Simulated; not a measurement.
## Quasiparticle gap of Sb (honeycomb bilayer)

Wanted: the fundamental gap of Sb (honeycomb bilayer) with a many-body correction, and what it costs.

Calculated with an electronic-structure code; PBEsol, then G0W0 on it, plane waves, PAW.

### 1. Starting point

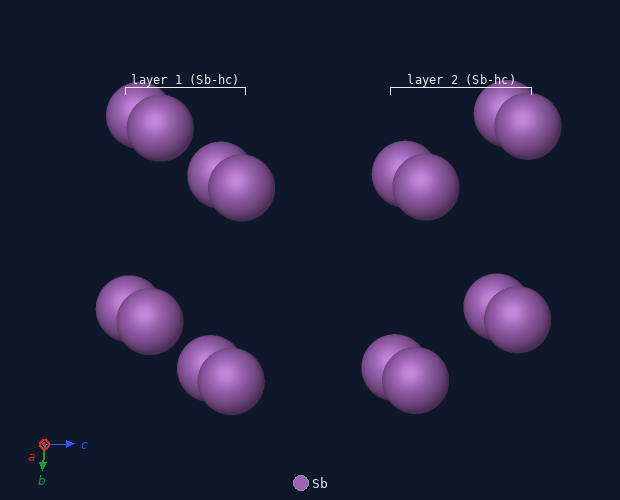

The starting structure, seen from the side, with the c axis across the page (antimony purple). 2×2×1 cells are drawn.

The cell holds 4 atoms: 4 Sb. Its edges and angles: a = 4.120 Å, b = 4.120 Å, c = 40.400 Å, α = 90.0°, β = 90.0°, γ = 120.0°. Regions: layer 1 (Sb-hc), 2 atoms (2 Sb); layer 2 (Sb-hc), 2 atoms (2 Sb). Vacuum lies along c.

The start is a generated structure, not a measured one. At the settings of the band run the largest force is still 0.07 eV/Å. Spin-orbit coupling is left out unless a step names it. The Coulomb interaction is cut off across the vacuum.

### 2. Relaxation

Gaps follow bond lengths, so the structure is brought to rest first.

This step: DFT, PBEsol-D3(BJ), plane waves, PAW; PAW set soft_1.

File input.yaml:

```yaml
crystal:
  lattice:
    - [4.12, 0.0, 0.0]
    - [-2.06, 3.5680246636, 0.0]
    - [0.0, 0.0, 40.4]
  atoms:
    - { symbol: Sb, position: [0.3333333333, 0.6666666667, 0.4591584159] }
    - { symbol: Sb, position: [0.6666666667, 0.3333333333, 0.4185643565] }
    - { symbol: Sb, position: [0.6666666667, 0.3333333333, 0.5814356435] }
    - { symbol: Sb, position: [0.3333333333, 0.6666666667, 0.5408415841] }
  periodic: [true, true, false]
kpoints:
  mp_grid: { grid: [6, 6, 1] }
hamiltonian:
  xc: pbesol
  dispersion: d3bj
  pseudopotentials: { kind: paw, paw: { folder: soft_1 }, xc_functional: pbe }
scf:
  occupations: { method: fermi_dirac, width: 0.02 }
relax:
  f_tol: 0.01
  max_steps: 100
  cell: {}
```

Run with:

```
> dft run input.yaml --threads 4 --pin off --max-ram 17510MiB --backend cpu --events-out ev --progress --plain --runs-dir out
```

Numbers of over 12 decimals in the logs are rounded to 6 here.

Output:

```text
Engine: dft, aarch64-unknown-linux-gnu
Pseudopotentials: kind: paw
Pseudopotential: Sb, paw, valence charge 15, recommended cutoff 420 eV (normal), soft_1/Sb.paw
Functional definition: PBEsol
  exchange = pbesol_x
  correlation = pbesol_c
Crystal: 4 atoms, lattice volume = 593.891 Å³
Basis set: ecut = 420 eV, 11511 PW (Γ), exchange–correlation on 60×60×576 points (8 copies of the dense FFT grid, shifted against one another)
Bands: 36, of which v1, the nominal top of the filled ones, is band 30 counted from 1 (29 counted from 0)
Symmetry: 12 space group operations
Space group: P-6m2 (ITA 187), of the structure as read, at distance tolerance 8.4e-5 Å
k-points: 7 of 36 (time reversal used)
Non-local potential: Sb, projectors of the file, l = 0: 2, l = 1: 2, l = 2: 2, l = 3: 1
PAW form: soft (Blöchl's): semilocal exchange-correlation on the pseudo side does not see the compensation charge
PAW frozen core: Sb, regenerated for the run's functional, and the local potential with it (the file was generated under x = pbe(κ = 0.804, μ = 0.219515), c = pbe(β = 0.066725))
PAW one-centre angular grid: Sb, 590 points (default); XC on 64 Gauss nodes
Initial density: superposition of atomic densities (neutral atoms: chi_scale 0, normalization atom)
Initial wavefunctions: pseudopotential atomic-orbital guess
Functional: x = pbesol(κ = 0.804, μ = 0.123457), c = pbesol(β = 0.046)
iter 1 solved again at ethr=7.93e-4 eV; its pass at ethr=3.10e-3 eV (dr2=4.76e-1 eV) is discarded
SCF iter   1: F=—  HF=-25632.896491 eV  |F-HF|=—  |Δ(HF+E_count)|=         —  Δρ=8.48e-3  dr2=4.79e-1  ethr=7.93e-4  ⟨swp⟩=2.0  Hψ=1955  notcnv=0
preconditioner: auto → Resta (q_TF=auto, 1.862 Å⁻¹)  ε∞=1.9  [insulator: Δε(μ)=0.246 eV  Ē_g=7.368 eV  σ=0.020 eV  W_gap=1.00  n_scr=64 (ndim 8)  ℏωp=6.8 eV  f_vac=0.729  D(μ)=0.07/eV (n_scr^D=0)  ε∞_Penn≈1.9  vacuum switching on, ρ_ref=3.9e-3 e/Å³]
SCF iter   2: F=—  HF=-25632.809425 eV  |F-HF|=—  |Δ(HF+E_count)|=   8.71e-2  Δρ=4.43e-3  dr2=1.24e-1  ethr=7.93e-4  ⟨swp⟩=2.3  Hψ=326  notcnv=0
preconditioner: auto → LDOS  [insulator: Δε(μ)=0.236 eV  Ē_g=7.328 eV  σ=0.020 eV  W_gap=0.99  n_scr=64 (ndim 8)  ℏωp=6.8 eV  f_vac=0.730  D(μ)=0.09/eV (n_scr^D=2)  ε∞_Penn≈1.9  β→1.0]
SCF iter   3: F=—  HF=-25632.796173 eV  |F-HF|=—  |Δ(HF+E_count)|=   1.33e-2  Δρ=1.12e-3  dr2=6.26e-2  ethr=2.07e-4  ⟨swp⟩=4.9  Hψ=596  notcnv=0
SCF iter   4: F=—  HF=-25632.788570 eV  |F-HF|=—  |Δ(HF+E_count)|=   7.60e-3  Δρ=2.99e-4  dr2=8.93e-4  ethr=1.04e-4  ⟨swp⟩=3.7  Hψ=382  notcnv=0
SCF iter   5: F=—  HF=-25632.788703 eV  |F-HF|=—  |Δ(HF+E_count)|=   1.33e-4  Δρ=1.29e-4  dr2=2.24e-4  ethr=1.49e-6  ⟨swp⟩=3.7  Hψ=637  notcnv=0  defer=1
SCF iter   6: F=—  HF=-25632.788663 eV  |F-HF|=—  |Δ(HF+E_count)|=   4.00e-5  Δρ=2.01e-5  dr2=5.49e-6  ethr=3.73e-7  ⟨swp⟩=3.1  Hψ=538  notcnv=0  defer=1
SCF iter   7: F=—  HF=-25632.788740 eV  |F-HF|=—  |Δ(HF+E_count)|=   7.72e-5  Δρ=5.48e-6  dr2=2.95e-7  ethr=9.15e-9  ⟨swp⟩=3.9  Hψ=540  notcnv=0  defer=1
SCF iter   8: F=-25632.788741 eV  HF=-25632.788741 eV  |F-HF|=4.62e-9  |Δ(HF+E_count)|=   1.99e-7  Δρ=2.01e-6  dr2=2.88e-8  ethr=1.67e-10  ⟨swp⟩=6.9  Hψ=1230  notcnv=0
SCF 1 converged in 8 iterations: F = -25632.788741 eV  dr2 = 2.88e-8
  greatest PAW one-centre occupation: 0.996 electrons in one spin orbital (limit 2), on the Sb atom at site 1 (counted from 0), in its partial waves of l = 2
relax step   1: F+E_penalty+E_count = -25632.78874063 eV  Δ(F+E_penalty+E_count) = +0.000e0 eV  max|allowed force component| = 7.353e-1 eV/Å  Δτ_max = 0.0000 Å  P = -1.939 N/m  Ω = 593.891 Å³  fix = [c, alpha, beta]  reactions: c -0.000 N/m  (8 SCF iters, dr2 threshold 1.00e-7 eV, accepted)
[...]
relax step   2: F+E_penalty+E_count = -25632.89079371 eV  Δ(F+E_penalty+E_count) = -1.021e-1 eV  max|allowed force component| = 5.483e-1 eV/Å  Δτ_max = 0.1948 Å  P = -0.368 N/m  Ω = 583.929 Å³  energy of the carried Pulay correction = +2.265e-4 eV  fix = [c, alpha, beta]  reactions: c -0.000 N/m  (7 SCF iters, dr2 threshold 4.00e-7 eV, accepted)
[...]
relax step   3: F+E_penalty+E_count = -25632.92206233 eV  Δ(F+E_penalty+E_count) = -3.127e-2 eV  max|allowed force component| = 8.065e-2 eV/Å  Δτ_max = 0.0810 Å  P = -1.376 N/m  Ω = 585.674 Å³  energy of the carried Pulay correction = +1.866e-4 eV  fix = [c, alpha, beta]  reactions: c -0.000 N/m  (7 SCF iters, dr2 threshold 4.00e-7 eV, accepted)
[...]
relax step   4: F+E_penalty+E_count = -25632.94829718 eV  Δ(F+E_penalty+E_count) = -2.623e-2 eV  max|allowed force component| = 8.165e-2 eV/Å  Δτ_max = 0.0244 Å  P = -0.393 N/m  Ω = 567.791 Å³  energy of the carried Pulay correction = +6.017e-4 eV  fix = [c, alpha, beta]  reactions: c -0.000 N/m  (7 SCF iters, dr2 threshold 4.00e-7 eV, accepted)
[...]
relax step   5: F+E_penalty+E_count = -25632.95232164 eV  Δ(F+E_penalty+E_count) = -4.024e-3 eV  max|allowed force component| = 2.270e-2 eV/Å  Δτ_max = 0.0339 Å  P = -0.044 N/m  Ω = 563.231 Å³  energy of the carried Pulay correction = +7.096e-4 eV  fix = [c, alpha, beta]  reactions: c -0.000 N/m  (6 SCF iters, dr2 threshold 4.00e-7 eV, accepted)
[...]
relax step   6: F+E_penalty+E_count = -25632.95280963 eV  Δ(F+E_penalty+E_count) = -4.880e-4 eV  max|allowed force component| = 2.473e-3 eV/Å  Δτ_max = 0.0198 Å  P = -0.015 N/m  Ω = 562.697 Å³  energy of the carried Pulay correction = +7.223e-4 eV  fix = [c, alpha, beta]  reactions: c -0.000 N/m  (7 SCF iters, dr2 threshold 3.22e-8 eV, accepted)
[...]
relax step   7: F+E_penalty+E_count = -25632.95208334 eV  Δ(F+E_penalty+E_count) = +7.263e-4 eV  max|allowed force component| = 2.153e-3 eV/Å  Δτ_max = 0.0000 Å  P = -0.017 N/m  Ω = 562.697 Å³  fix = [c, alpha, beta]  reactions: c -0.000 N/m  stress off target by 1.65e-2 N/m on what of the cell is left free  SCF on the basis re-selected at this cell (its energy is not comparable with the rows above)  (7 SCF iters)
basis re-selected at this cell: Δ(F+E_penalty+E_count) = +7.263e-4 eV, ΔP = -0.001 N/m vs the last step (what re-selecting the basis moved, of the pressure what is left beyond the Pulay correction that the steps carried, after the strain that the cell walked since its last selection, with what the two solves' SCF thresholds leave and, on support functions, any second-order correction that the steps lacked; it is no measure of the basis error at this ecutwfc). The dense FFT grid was sized anew with the basis: this SCF ran on 27×27×288 points, the steps before it on 30×30×288, so part of this shift can come from that change (see relax.cell in the input reference). [rest of the remark cut]
SCF converged after 7 iterations
Free energy (F): -25632.952083 eV
Harris-Foulkes:  -25632.952083 eV  (|F-HF|=1.09e-10)
Internal energy: -25632.952083 eV  (E = F + TS)
E sigma→0 (E₀):  -25632.952083 eV
Fermi energy:    -4.315358 eV
--- Per-component energies (eV) ---
  E_band       = -1518.213635
  E_kinetic    = 652.879031
  E_local      = -165688.426659  (includes V_loc(G=0)·N_el)
  E_nonlocal   = 1565.995646
  E_hartree    = 81871.290766
  E_xc         = -391.781328
  E_vxc        = -361.577691  (∫ρ·V_xc dr)
  E_paw        = -17871.073450  (= ΣΔE_a)
  E_vpaw       = -1429.666123  (= ΣTr[D̂ρ^β])
  E_aug_tail   = 0.000523  (compensation charges beyond the density's cutoff)
  E_ewald      = 74227.924599
  E_disp       = -1.088632  (pairwise vdW)
  E_core_change = 1.327420  (= ΣΔE_core)
  E_smearing   = -0.000000  (= −TS)
  E_closure    = 0.000000  (closes the sum)
  Σ components = -25632.952083   (vs F -25632.952083, Δ=0.00e0)
--- Forces (eV/Å), atoms counted from 1 ---
  atom   1  Sb     0.00000000    -0.00000000    -0.00215320
  atom   2  Sb    -0.00000000     0.00000000     0.00066514
  atom   3  Sb    -0.00000000     0.00000000    -0.00066514
  atom   4  Sb     0.00000000    -0.00000000     0.00215320
  max |Σ_I F_I| component: 1.85e-17 eV/Å
--- 2D stress c σ (N/m, compression-positive) ---
       -0.016510      -0.000000       0.000000
       -0.000000      -0.016510      -0.000000
        0.000000       0.000000       0.000000
  P = ½ c Tr σ = -0.0165 N/m
--- Relaxed structure (6 steps of the walk, 6 accepted, 1 SCFs on fresh bases) ---
  F+E_penalty+E_count = -25632.95208334 eV   max|allowed force component| = 2.153e-3 eV/Å   (the final SCF, on the basis selected at the relaxed cell)
  cell:  # Å, volume = 562.6973 Å³
    - [4.010342, 0, 0.0]
    - [-2.005171, 3.473058, 0.0]
    - [0.0, 0.0, 40.4]
  atoms:
    - { symbol: Sb, position: [0.333333, 0.666667, 0.452516] }
    - { symbol: Sb, position: [0.666667, 0.333333, 0.411841] }
    - { symbol: Sb, position: [0.666667, 0.333333, 0.588159] }
    - { symbol: Sb, position: [0.333333, 0.666667, 0.547484] }
```

Run time: 16 s. Hardware: 4 threads of Arm Neoverse V2, shared host; peak memory 0.86 GiB; 62 s of CPU time.

The steps of the relaxation:

| step | energy less that of the first step (eV) | largest force component (eV/Å) | volume (Å³) |
| --- | --- | --- | --- |
| 1 | 0.0000 | 0.7353 | 593.89 |
| 2 | -0.1021 | 0.5483 | 583.93 |
| 3 | -0.1333 | 0.0806 | 585.67 |
| 4 | -0.1596 | 0.0816 | 567.79 |
| 5 | -0.1636 | 0.0227 | 563.23 |
| 6 | -0.1641 | 0.0025 | 562.70 |
| 7* | -0.1633 | 0.0022 | 562.70 |

Relaxation steps marked * repeat the geometry before them on a plane-wave basis chosen anew for their cell, so energy and pressure can jump there.

Forces are held to the 12 operations that the run works with; a distortion that breaks them can't arise in this run.

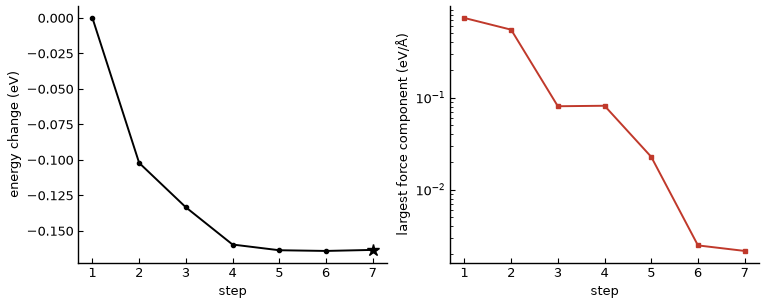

Energy and largest force along the relaxation. Stars mark steps on a basis chosen anew.

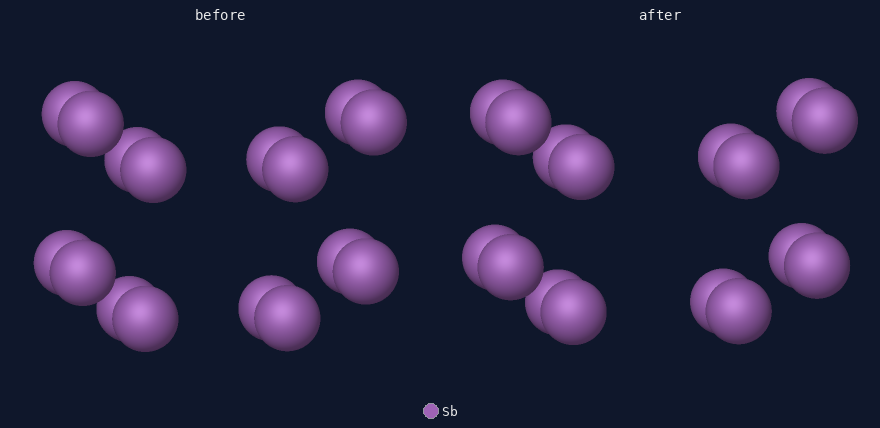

Before and after, at one scale.

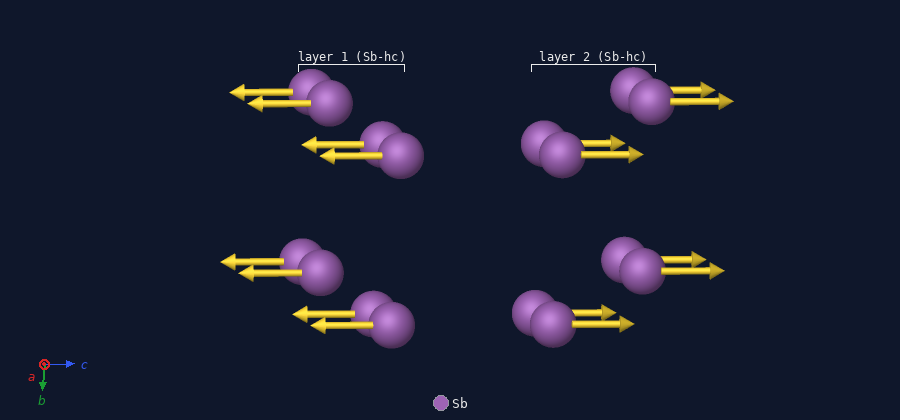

Displacements in the relaxation, exaggerated, measured against the changing cell; the longest in the cell stands for 0.27 Å. 2×2×1 cells are drawn.

| cell as run | before | after | change |
| --- | --- | --- | --- |
| a (Å) | 4.120 | 4.010 | -2.7 % |
| b (Å) | 4.120 | 4.010 | -2.7 % |

The atoms that moved most (Å, along periodic axes as changes of fractional coordinates times the final cell, across vacuum about the mean position):

| atom | dx | dy | dz | length |
| --- | --- | --- | --- | --- |
| Sb2 | 0.000 | 0.000 | -0.272 | 0.272 |
| Sb3 | 0.000 | 0.000 | 0.272 | 0.272 |
| Sb4 | 0.000 | 0.000 | 0.268 | 0.268 |
| Sb1 | 0.000 | 0.000 | -0.268 | 0.268 |

The relaxed structure:

```cif
data_structure
_symmetry_space_group_name_H-M 'P 1'
_symmetry_Int_Tables_number 1
_cell_length_a 4.0103
_cell_length_b 4.0103
_cell_length_c 40.4000
_cell_angle_alpha 90.000
_cell_angle_beta 90.000
_cell_angle_gamma 120.000
_cell_volume 562.70
loop_
_atom_site_label
_atom_site_type_symbol
_atom_site_fract_x
_atom_site_fract_y
_atom_site_fract_z
_atom_site_occupancy
Sb1 Sb 0.33333 0.66667 0.45252 1
Sb2 Sb 0.66667 0.33333 0.41184 1
Sb3 Sb 0.66667 0.33333 0.58816 1
Sb4 Sb 0.33333 0.66667 0.54748 1
```

### 3. Bands along the symmetry lines

Levels along a band path, at the cheap level, show where the edges lie and whether the meshes to come will hold them.

This step: DFT, PBEsol, plane waves, PAW; PAW set soft_1.

The cell differs from the one that the last finished run ended in (c 40.400 → 37.400 Å).

File input.yaml:

```yaml
crystal:
  lattice:
    - [4.0103421423, 0.0, 0.0]
    - [-2.0051710711, 3.4730581731, 0.0]
    - [0.0, 0.0, 37.4]
  atoms:
    - { symbol: Sb, position: [0.3333333333, 0.6666666667, 0.4487071665] }
    - { symbol: Sb, position: [0.6666666667, 0.3333333333, 0.4047697972] }
    - { symbol: Sb, position: [0.6666666667, 0.3333333333, 0.5952302028] }
    - { symbol: Sb, position: [0.3333333333, 0.6666666667, 0.5512928335] }
  periodic: [true, true, false]
kpoints:
  mp_grid: { grid: [6, 6, 1] }
  band_path:
    path:
      - [0, 0, 0]
      - [0.5, 0, 0]
      - [0.3333333333333, 0.3333333333333, 0]
      - [0, 0, 0]
    npoints: 10
hamiltonian:
  xc: pbesol
  pseudopotentials: { kind: paw, paw: { folder: soft_1 }, xc_functional: pbe }
scf:
  occupations: { method: fermi_dirac, width: 0.02 }
  n_extra_bands: 5
output:
  eigenvalues: true
  forces: true
  stress: true
  write_density: true
  write_potential: true
  elf: true
  volumetric_format: npy
```

Output:

```text
[...]
Crystal: 4 atoms, lattice volume = 520.913 Å³
Basis set: ecut = 420 eV, 10229 PW (Γ), exchange–correlation on 54×54×500 points (8 copies of the dense FFT grid, shifted against one another)
Bands: 35, of which v1, the nominal top of the filled ones, is band 30 counted from 1 (29 counted from 0)
Symmetry: 12 space group operations
[...]
k-points: 7 of 36 (time reversal used)
[...]
SCF iter   8: F=-25631.863470 eV  HF=-25631.863470 eV  |F-HF|=1.19e-8  |Δ(HF+E_count)|=   1.12e-6  Δρ=9.13e-7  dr2=7.39e-9  ethr=1.67e-10  ⟨swp⟩=18.3  Hψ=2470  notcnv=0
SCF 1 converged in 8 iterations: F = -25631.863470 eV  dr2 = 7.39e-9
[...]
NSCF: frozen V_eff on 31 k-points
SCF converged after 8 iterations
Free energy (F): -25631.863470 eV
[...]
Internal energy: -25631.863470 eV  (E = F + TS)
E sigma→0 (E₀):  -25631.863470 eV
Fermi energy:    -4.315382 eV
[...]
--- Forces (eV/Å), atoms counted from 1 ---
  atom   1  Sb     0.00000000    -0.00000000    -0.06686307
  atom   2  Sb    -0.00000000     0.00000000    -0.07185609
  atom   3  Sb     0.00000000     0.00000000     0.07185609
  atom   4  Sb     0.00000000    -0.00000000     0.06686307
  max |Σ_I F_I| component: 9.25e-17 eV/Å
--- 2D stress c σ (N/m, compression-positive) ---
        1.242897      -0.000000       0.000000
        0.000000       1.242897       0.000000
        0.000000       0.000000       0.000000
  P = ½ c Tr σ = 1.2429 N/m
--- Band table (eV; the first three rows and the last of 7) ---
  k-point 0: bands = [... 26 lower, -4.7325, -4.7325, -4.6582, -4.6582, -3.0935, -2.6086, -1.9601, -1.9601, ... 1 higher]
  k-point 1: bands = [... 26 lower, -6.0811, -5.3448, -5.2711, -4.8381, -3.1264, -2.8016, -1.4910, -1.4347, ... 1 higher]
  k-point 2: bands = [... 26 lower, -6.1974, -6.1414, -6.0683, -5.3929, -3.9510, -3.2320, -2.0862, -1.3666, ... 1 higher]
  k-point 6: bands = [... 26 lower, -7.3253, -6.8899, -6.6992, -6.3364, -3.8609, -3.2821, -1.7860, -1.7309, ... 1 higher]
```

It took 7.5 s on 4 threads; peak memory 0.93 GiB.

In the SCF lines HF is the Harris–Foulkes energy and dr2 the Hartree energy of the density residual, in eV; the loop may stop once dr2 is under the threshold and the program's other checks hold. Hψ counts applications of the Hamiltonian.

This step gave:

```yaml
filled_bands: 30
gap: 0.7071 eV
valence_top_at: Γ
conduction_bottom_at: k = (0.000, 0.333, 0.000)
least_direct_gap: 1.236 eV
cell_height: 37.40 Å
thickness_between_outer_atoms: 7.123 Å
ionisation_potential_top_face: 4.658 eV
electron_affinity_top_face: 3.951 eV
```

The gap is indirect, with the least direct gap 0.53 eV higher.

Electronic bands along the path, in eV, zero at the top of the highest nominally filled band:

| point | band 27 | band 28 | band 29 | band 30 | band 31 | band 32 | band 33 | band 34 |
| --- | --- | --- | --- | --- | --- | --- | --- | --- |
| Γ | -0.07 | -0.07 | 0.00 | 0.00 | 1.56 | 2.05 | 2.70 | 2.70 |
| M | -2.18 | -1.79 | -1.71 | -1.52 | 1.23 | 1.60 | 1.69 | 2.80 |
| K | -2.67 | -2.23 | -2.04 | -1.68 | 0.80 | 1.38 | 2.87 | 2.93 |
| Γ | -0.07 | -0.07 | 0.00 | 0.00 | 1.56 | 2.05 | 2.70 | 2.70 |

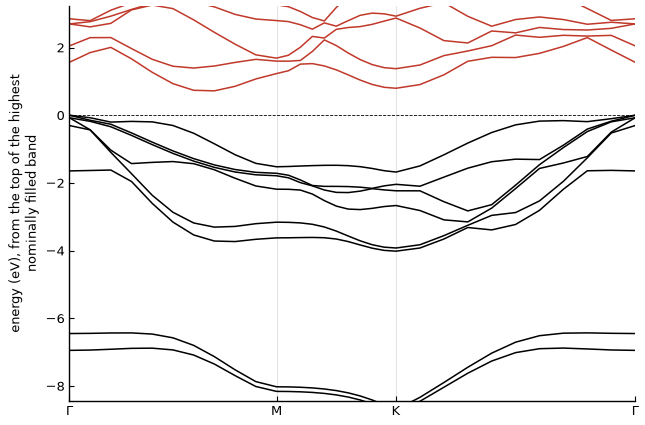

Electronic bands along the path; lines of filled and empty bands in two colours.

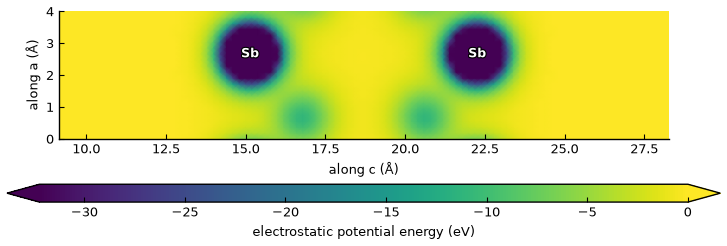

Electrostatic potential energy in the ca plane at fractional y = 0.333, with atoms of Sb within 0.2 Å of it. With pseudopotentials it is smooth inside the atoms' cores, unlike the true potential. The far vacuum is left out of the map.

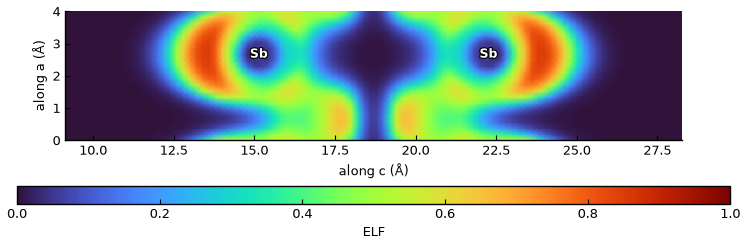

ELF in the ca plane at fractional y = 0.333, with atoms of Sb within 0.2 Å of it. It is the smooth field of the valence electrons, not physical close to the nuclei. The far vacuum is left out of the map.

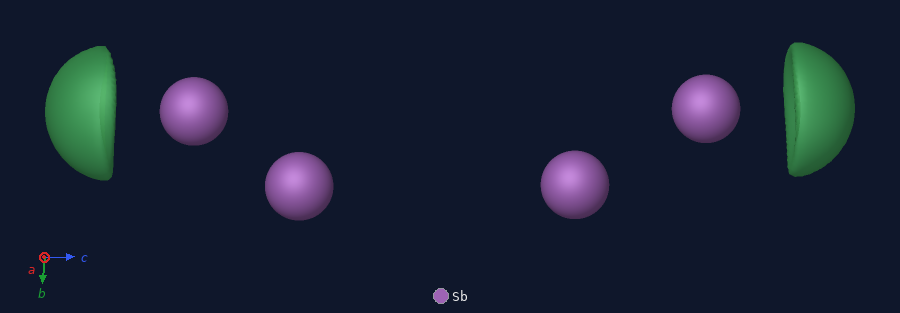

Surface of ELF = 0.77.

(Part 1 of 2 ends here.)

[Paths, hosts, dates, memory and timing lines, banners, echoed tables and standing remarks are left out of the program output.]

[Logs are printed without paths, hosts, clocks, repeated set-up lines and the standing remarks that a program may print on its own settings, such as how far it seeks lower states.]

[Runs of the session that timed out or met a known fault of the program may be left out.]

[Cells called generated may have been cut or substituted from an entry of the Crystallography Open Database or the Materials Project.]

[Hosts, paths, dates, database ids (printed as entryN), source tags and the programs' standing remarks are cut or masked in the printed files.]
